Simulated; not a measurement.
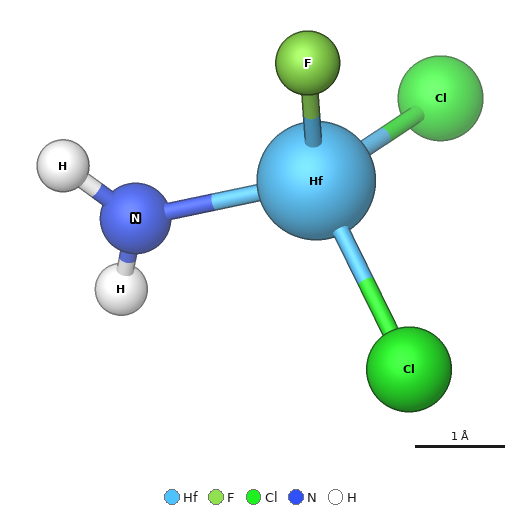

Figure 1. The input geometry (ball-and-stick view, seen at a tilt). Sticks mark near contacts.

## Run report: HfNH₂Cl₂F, geometry relaxation

System: HfNH₂Cl₂F.
Method: RKS PBE/def2-SVP.

It belongs to a series of runs on one base structure; here: start relaxed.

### What the program printed
```
The last accepted step is kept in [file] (removed where the run ends without a failure and the disk answers)
Engine: dft, x86_64-unknown-linux-gnu
Functional definition: PBE
  parameter kappa = 0.804
  parameter beta = 0.06672455060314922
  exchange = pbe_x(kappa = kappa, mu = beta*pi^2/3)
  correlation = pbe_c(beta = beta)
1140 factors; their error is unknown
mean field evaluation 1: about -30561.8252 eV, gradient 7.5e1 eV
mean field evaluation 2: about -30378.0883 eV, gradient 2.8e2 eV
mean field evaluation 4: about -30570.7185 eV, gradient 3.9e1 eV
mean field evaluation 8: about -30573.5989 eV, gradient 3.6e-1 eV
mean field evaluation 16: about -30573.5026 eV, gradient 5.3e-4 eV
mean field -30573.50257297 eV, -1123.5554960924 hartree, gradient 1.9e-5 eV, S^2 0.000000; 0 other end points of the search recorded, 0 dependent functions left out
the calculation of the forces begins
reference -30573.50265019 eV, -1123.5554989299 hartree; 32, 32 occupied and 74, 74 virtual orbitals, 1140 factors
relax step   1: F+E_penalty+E_count = -30573.50257297 eV  Δ(F+E_penalty+E_count) = +0.000e0 eV  max|allowed force component| = 2.125e0 eV/Å  Δτ_max = 0.0000 Å  (29 SCF iters, accepted)
these checks for a lower state are left out or cut short: starts, cluster_reference, orbital_swaps, neighbouring_geometries, increment
1140 factors; their error is unknown
mean field -30574.26548074 eV, -1123.5835324356 hartree, gradient 1.4e-5 eV, S^2 0.000000; 0 other end points of the search recorded, 0 dependent functions left out
the calculation of the forces begins
reference -30574.26555713 eV, -1123.5835352429 hartree; 32, 32 occupied and 74, 74 virtual orbitals, 1140 factors
relax step   2: F+E_penalty+E_count = -30574.26548074 eV  Δ(F+E_penalty+E_count) = -7.629e-1 eV  max|allowed force component| = 9.566e-1 eV/Å  Δτ_max = 0.1949 Å  (34 SCF iters, accepted)
these checks for a lower state are left out or cut short: starts, cluster_reference, orbital_swaps, neighbouring_geometries, increment
1140 factors; their error is unknown
mean field evaluation 32: about -30574.3456 eV, gradient 9.9e-5 eV
mean field -30574.34558415 eV, -1123.5864761817 hartree, gradient 1.3e-5 eV, S^2 0.000000; 0 other end points of the search recorded, 0 dependent functions left out
the calculation of the forces begins
reference -30574.34566064 eV, -1123.5864789925 hartree; 32, 32 occupied and 74, 74 virtual orbitals, 1140 factors
relax step   3: F+E_penalty+E_count = -30574.34558415 eV  Δ(F+E_penalty+E_count) = -8.010e-2 eV  max|allowed force component| = 1.644e-1 eV/Å  Δτ_max = 0.0805 Å  (35 SCF iters, accepted)
these checks for a lower state are left out or cut short: starts, cluster_reference, orbital_swaps, neighbouring_geometries, increment
1140 factors; their error is unknown
mean field -30574.34971802 eV, -1123.5866280988 hartree, gradient 1.0e-5 eV, S^2 0.000000; 0 other end points of the search recorded, 0 dependent functions left out
the calculation of the forces begins
reference -30574.34979447 eV, -1123.5866309081 hartree; 32, 32 occupied and 74, 74 virtual orbitals, 1140 factors
relax step   4: F+E_penalty+E_count = -30574.34971802 eV  Δ(F+E_penalty+E_count) = -4.134e-3 eV  max|allowed force component| = 8.512e-2 eV/Å  Δτ_max = 0.0256 Å  (29 SCF iters, accepted)
these checks for a lower state are left out or cut short: starts, cluster_reference, orbital_swaps, neighbouring_geometries, increment
1140 factors; their error is unknown
mean field -30574.35007988 eV, -1123.5866413968 hartree, gradient 1.4e-5 eV, S^2 0.000000; 0 other end points of the search recorded, 0 dependent functions left out
the calculation of the forces begins
reference -30574.35015635 eV, -1123.5866442069 hartree; 32, 32 occupied and 74, 74 virtual orbitals, 1140 factors
relax step   5: F+E_penalty+E_count = -30574.35007988 eV  Δ(F+E_penalty+E_count) = -3.619e-4 eV  max|allowed force component| = 1.660e-2 eV/Å  Δτ_max = 0.0190 Å  (29 SCF iters, accepted)
these checks for a lower state are left out or cut short: starts, cluster_reference, orbital_swaps, neighbouring_geometries, increment
1140 factors; their error is unknown
mean field -30574.35031267 eV, -1123.5866499517 hartree, gradient 1.3e-5 eV, S^2 0.000000; 0 other end points of the search recorded, 0 dependent functions left out
the calculation of the forces begins
reference -30574.35038917 eV, -1123.5866527628 hartree; 32, 32 occupied and 74, 74 virtual orbitals, 1140 factors
relax step   6: F+E_penalty+E_count = -30574.35031267 eV  Δ(F+E_penalty+E_count) = -2.328e-4 eV  max|allowed force component| = 5.099e-2 eV/Å  Δτ_max = 0.0345 Å  (29 SCF iters, accepted)
these checks for a lower state are left out or cut short: starts, cluster_reference, orbital_swaps, neighbouring_geometries, increment
1140 factors; their error is unknown
mean field -30574.35038418 eV, -1123.5866525796 hartree, gradient 1.4e-5 eV, S^2 0.000000; 0 other end points of the search recorded, 0 dependent functions left out
the calculation of the forces begins
reference -30574.35046068 eV, -1123.5866553910 hartree; 32, 32 occupied and 74, 74 virtual orbitals, 1140 factors
relax step   7: F+E_penalty+E_count = -30574.35038418 eV  Δ(F+E_penalty+E_count) = -7.151e-5 eV  max|allowed force component| = 4.192e-2 eV/Å  Δτ_max = 0.0182 Å  (30 SCF iters, accepted)
these checks for a lower state are left out or cut short: starts, cluster_reference, orbital_swaps, neighbouring_geometries, increment
1140 factors; their error is unknown
mean field evaluation 64: about -30574.4416 eV, gradient 1.7e0 eV
mean field -30574.35042207 eV, -1123.5866539718 hartree, gradient 1.4e-5 eV, S^2 0.000000; 0 other end points of the search recorded, 0 dependent functions left out
the calculation of the forces begins
reference -30574.35049857 eV, -1123.5866567834 hartree; 32, 32 occupied and 74, 74 virtual orbitals, 1140 factors
relax step   8: F+E_penalty+E_count = -30574.35042207 eV  Δ(F+E_penalty+E_count) = -3.788e-5 eV  max|allowed force component| = 1.285e-2 eV/Å  Δτ_max = 0.0219 Å  (31 SCF iters, accepted)
1140 factors; their error is unknown
mean field evaluation 96: about -30574.3504 eV, gradient 6.2e-5 eV
```

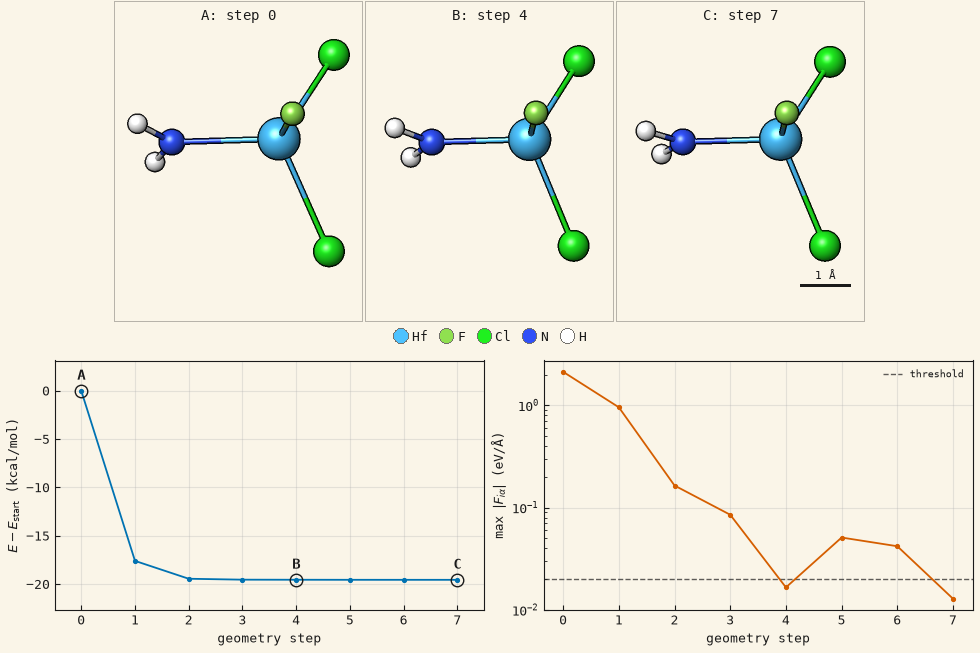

Figure 2. Frames of the relaxation (ball-and-stick view, seen at a tilt) above the curves, on which the letters mark them (the first geometry is step 0 here and step 1 in the log).

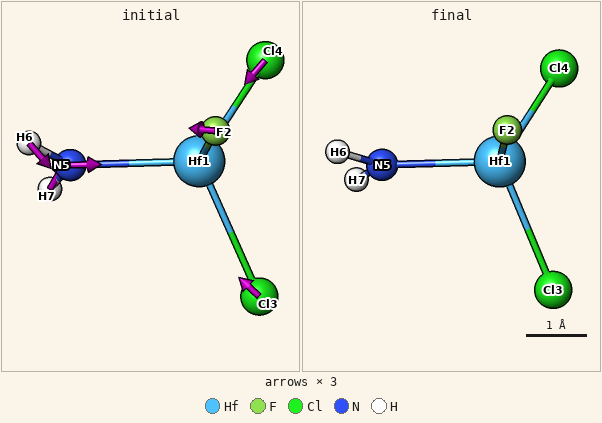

Figure 3. Before (left) and after (right) the relaxation, at one scale (ball-and-stick view, seen at a tilt). The pink arrows give the displacements, magnified 3 times. Over 7 geometry steps the energy falls by 19.6 kcal/mol. The largest force component goes from 2.1 to 0.013 eV/Å. The largest moves after the best rigid fit, 0.20 Å, are those of H6 and H7. Largest moves by element: H 0.20 Å, N 0.18 Å, Cl 0.18 Å, F 0.17 Å, Hf 0.02 Å. Among the contacts that change: Hf1–N5 2.208 → 2.013 Å, Hf1–Cl3 2.520 → 2.369 Å, Hf1–F2 1.980 → 1.911 Å, N5–H6 1.060 → 1.028 Å. Among the angles that change: H6–N5–H7 120.0° → 108.5°, Hf1–N5–H6 120.0° → 125.6°, F2–Hf1–N5 109.5° → 104.9°. (Atoms are counted from 1 in the order of the input.)

```
mean field -30574.35042207 eV, -1123.5866539718 hartree, gradient 1.4e-5 eV, S^2 0.000000; 1 other end points of the search recorded, 0 dependent functions left out
the calculation of the forces begins
reference -30574.35049857 eV, -1123.5866567834 hartree; 32, 32 occupied and 74, 74 virtual orbitals, 1140 factors
Total energy: -30574.35049857 eV, -1123.5866567834 hartree
Atom 0 at    -0.002511    -0.004958    -0.017150 Å, force    -0.006879    -0.000602    -0.001469 eV/Å
Atom 1 at    -0.098425    -0.109103     1.888579 Å, force    -0.000097    -0.000234     0.000318 eV/Å
Atom 2 at     2.222700    -0.056238    -0.827717 Å, force     0.001231    -0.000339    -0.001884 eV/Å
Atom 3 at    -1.122789     1.891739    -0.888806 Å, force     0.002781    -0.001056     0.000771 eV/Å
Atom 4 at    -0.953117    -1.653166    -0.674758 Å, force    -0.010039    -0.012855     0.005433 eV/Å
Atom 5 at    -1.387208    -2.371020    -0.081061 Å, force     0.009476     0.012306    -0.011497 eV/Å
Atom 6 at    -1.091451    -1.916654    -1.658487 Å, force     0.003527     0.002780     0.008328 eV/Å
Dipole moment:    -0.299963    -0.516112    -0.111358 e Å
```

### Trajectory as extended XYZ (Å, eV, eV/Å), 8 frames, from step=1 to step=8
```
7
Properties=species:S:1:pos:R:3:forces:R:3 step=1 energy=-30573.50257
Hf    0.0000    0.0000    0.0000   -0.3576  -0.7917  -0.3144
F     0.0000    0.0000    1.9800   -0.1001  -0.0907  -1.9287
Cl    2.3764    0.0000   -0.8392   -1.8159  -0.0129   0.5815
Cl   -1.1869    2.0563   -0.8392    0.8734  -1.5305   0.5946
N    -1.0409   -1.8034   -0.7359    1.2259   2.1252   0.9632
H    -1.5759   -2.4197   -0.0595    0.5689   0.4435  -1.3753
H    -1.0055   -2.0526   -1.7656   -0.3946  -0.1428   1.4791
7
Properties=species:S:1:pos:R:3:forces:R:3 step=2 energy=-30574.26548
Hf   -0.0252   -0.0553   -0.0673    0.3292   0.6222   0.9566
F    -0.0300   -0.0352    1.8449   -0.1081  -0.1382  -0.0266
Cl    2.1868   -0.0127   -0.7999    0.5456  -0.0747  -0.3125
Cl   -1.1014    1.8872   -0.7936   -0.3086   0.3952  -0.2712
N    -0.9694   -1.6855   -0.6847   -0.5360  -0.9336  -0.3921
H    -1.5119   -2.3329   -0.0771    0.2483   0.2068  -0.5544
H    -0.9816   -1.9850   -1.6816   -0.1703  -0.0776   0.6002
7
Properties=species:S:1:pos:R:3:forces:R:3 step=3 energy=-30574.34558
Hf   -0.0009   -0.0194   -0.0268   -0.0252   0.0160   0.1324
F    -0.0807   -0.0842    1.8836   -0.0127  -0.0309  -0.0814
Cl    2.2167   -0.0398   -0.8522    0.0113  -0.0214  -0.0287
Cl   -1.1272    1.8998   -0.8386   -0.0095  -0.0157  -0.0255
N    -0.9573   -1.6738   -0.6758    0.0539   0.0777  -0.0034
H    -1.4838   -2.3343   -0.0870    0.0486   0.0284  -0.1579
H    -0.9995   -1.9677   -1.6627   -0.0663  -0.0541   0.1644
7
Properties=species:S:1:pos:R:3:forces:R:3 step=4 energy=-30574.34972
Hf    0.0022   -0.0083   -0.0136   -0.0224  -0.0340  -0.0281
F    -0.0944   -0.1040    1.8923    0.0004  -0.0026   0.0130
Cl    2.2123   -0.0566   -0.8628    0.0037   0.0025   0.0037
Cl   -1.1343    1.8909   -0.8585    0.0014   0.0036  -0.0015
N    -0.9477   -1.6587   -0.6717    0.0502   0.0851   0.0201
H    -1.4614   -2.3311   -0.0907   -0.0120  -0.0286  -0.0054
H    -1.0094   -1.9515   -1.6544   -0.0214  -0.0261  -0.0019
7
Properties=species:S:1:pos:R:3:forces:R:3 step=5 energy=-30574.35008
Hf    0.0012   -0.0076   -0.0149   -0.0080   0.0015  -0.0020
F    -0.0976   -0.1063    1.8911    0.0037  -0.0011   0.0013
Cl    2.2144   -0.0564   -0.8568    0.0022   0.0011   0.0039
Cl   -1.1308    1.8926   -0.8644    0.0025  -0.0016  -0.0008
N    -0.9485   -1.6563   -0.6717    0.0103   0.0166   0.0000
H    -1.4449   -2.3401   -0.0881   -0.0010  -0.0071  -0.0008
H    -1.0267   -1.9453   -1.6546   -0.0098  -0.0093  -0.0016
7
Properties=species:S:1:pos:R:3:forces:R:3 step=6 energy=-30574.35031
Hf   -0.0012   -0.0060   -0.0164    0.0089   0.0147   0.0115
F    -0.0976   -0.1086    1.8896    0.0005   0.0007  -0.0058
Cl    2.2186   -0.0555   -0.8422   -0.0023   0.0001   0.0015
Cl   -1.1264    1.8934   -0.8764    0.0016  -0.0021   0.0000
N    -0.9502   -1.6542   -0.6731   -0.0331  -0.0510  -0.0191
H    -1.4173   -2.3554   -0.0839    0.0199   0.0255  -0.0144
H    -1.0588   -1.9330   -1.6569    0.0045   0.0120   0.0262
7
Properties=species:S:1:pos:R:3:forces:R:3 step=7 energy=-30574.35038
Hf   -0.0029   -0.0052   -0.0168    0.0036   0.0123   0.0058
F    -0.0993   -0.1088    1.8891    0.0015  -0.0001  -0.0036
Cl    2.2190   -0.0563   -0.8368   -0.0020  -0.0008   0.0019
Cl   -1.1227    1.8954   -0.8812    0.0010  -0.0040   0.0002
N    -0.9532   -1.6530   -0.6739   -0.0206  -0.0419  -0.0082
H    -1.4014   -2.3642   -0.0823    0.0137   0.0234  -0.0122
H    -1.0724   -1.9273   -1.6575    0.0028   0.0109   0.0160
7
Properties=species:S:1:pos:R:3:forces:R:3 step=8 energy=-30574.35042
Hf   -0.0025   -0.0050   -0.0171   -0.0069  -0.0006  -0.0015
F    -0.0984   -0.1091    1.8886   -0.0001  -0.0002   0.0003
Cl    2.2227   -0.0562   -0.8277    0.0012  -0.0003  -0.0019
Cl   -1.1228    1.8917   -0.8888    0.0028  -0.0011   0.0008
N    -0.9531   -1.6532   -0.6748   -0.0100  -0.0129   0.0054
H    -1.3872   -2.3710   -0.0811    0.0095   0.0123  -0.0115
H    -1.0915   -1.9167   -1.6585    0.0035   0.0028   0.0083
```

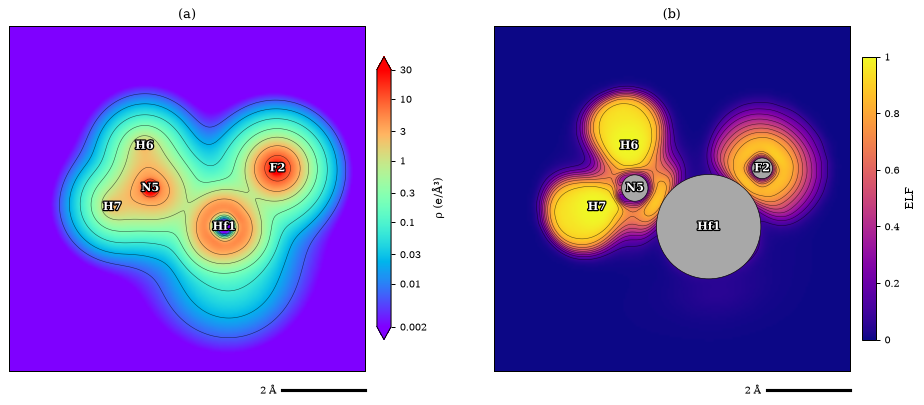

Figure 4. (a) electron density; (b) ELF on the plane of atoms F2, Hf1 and N5. Grey discs, where drawn, cover atomic cores. Hf–N (2.01 Å): ρ at the midpoint is about 0.85 e/Å³; the ELF peaks at about 0.90 in the valence shell of N, 0.6 Å from its nucleus, and is about 0.30 at the midpoint.

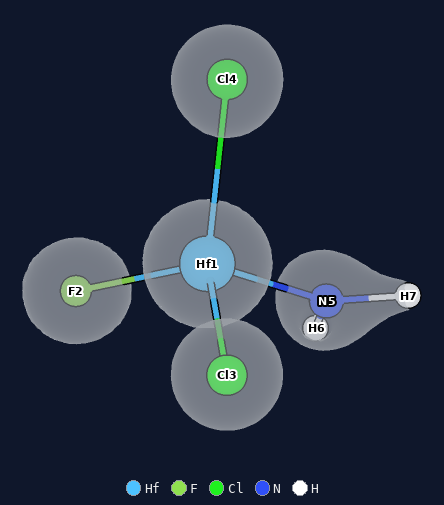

Figure 5. Isosurface of the electron density at 1.5 e/Å³ (grey), seen at an oblique angle. At this value the surface falls into five separate pieces. It is pinched off along the Hf–F (1.91 Å), Hf–N (2.01 Å) and Hf–Cl (2.37 Å) contacts. On the grid the lowest density along these lines, outside the cores, is 0.84 e/Å³ (Hf–F, 1.91 Å), 0.84 e/Å³ (Hf–N, 2.01 Å), 0.54 e/Å³ (Hf–Cl, 2.37 Å) and 2.1 e/Å³ (N–H, 1.03 Å).

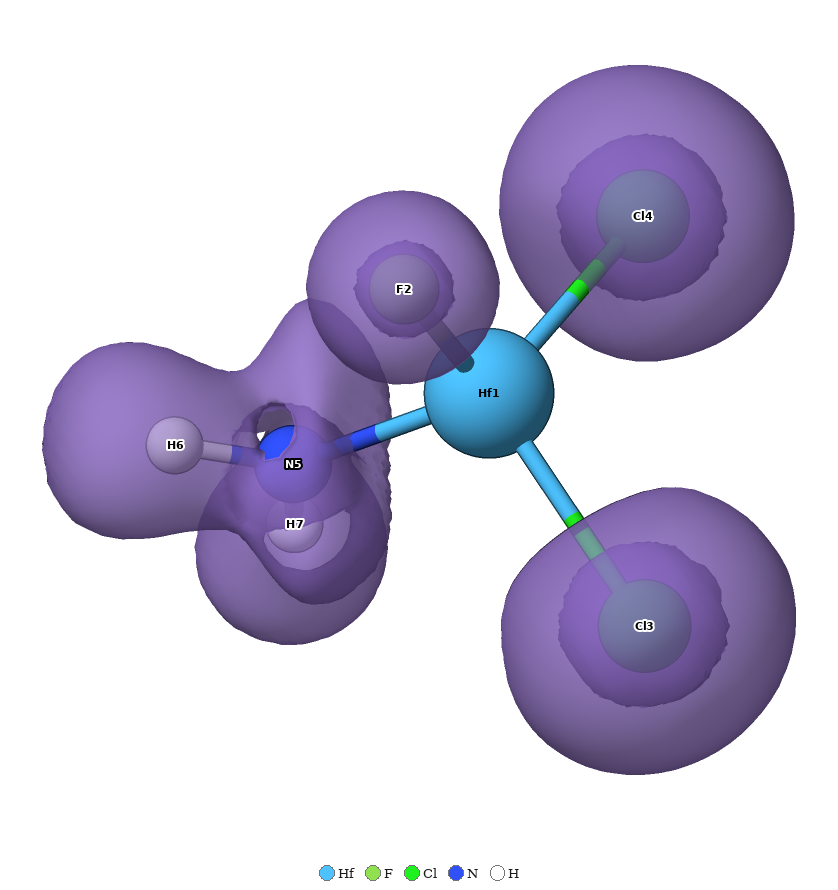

Figure 6. Isosurface of the electron localisation function at 0.75 (purple), seen at a tilt. Only the valence region is drawn (cores and ρ < 0.01 e/Å³ removed). Values along some short contacts: Hf–F (1.91 Å): the ELF peaks at about 0.85 in the valence shell of F, 0.5 Å from its nucleus, and drops to about 0.20 between the two atoms. Hf–N (2.01 Å): the ELF peaks at about 0.90 in the valence shell of N, 0.6 Å from its nucleus, and is about 0.30 at the midpoint.

The run was set up as follows.

### Input
```yaml
crystal:
  periodic: [false, false, false]
  atoms:
    - { symbol: Hf, position_ang: [0.0, 0.0, 0.0] }
    - { symbol: F, position_ang: [0.0, 0.0, 1.98] }
    - { symbol: Cl, position_ang: [2.3764, 0.0, -0.8392] }
    - { symbol: Cl, position_ang: [-1.1869, 2.0563, -0.8392] }
    - { symbol: "N", position_ang: [-1.0409, -1.8034, -0.7359] }
    - { symbol: H, position_ang: [-1.5759, -2.4197, -0.0595] }
    - { symbol: H, position_ang: [-1.0055, -2.0526, -1.7656] }
basis:
  gaussian: { orbitals: def2-SVP }
hamiltonian:
  xc: pbe
relax:
  f_tol: 0.02
  max_steps: 40
output:
  orbitals: {}
```

Run as:
```bash
dft run input.yaml --threads 2 --pin off --max-ram 3072MiB --backend cpu --events-out ev --progress --plain --runs-dir out
```

### Key numbers

| quantity | value |
| --- | --- |
| outcome | converged |
| total energy | −30574.3505 eV |
| mean-field energy | −30574.3505 eV |
| largest force (length of the vector) at the end | 0.019 eV/Å |
| hardware | 2 threads of Intel Xeon (Granite Rapids), 32 GiB of memory available, shared host |
| wall time | 13 s (CPU time 24 s) |
| peak memory | 0.23 GiB |
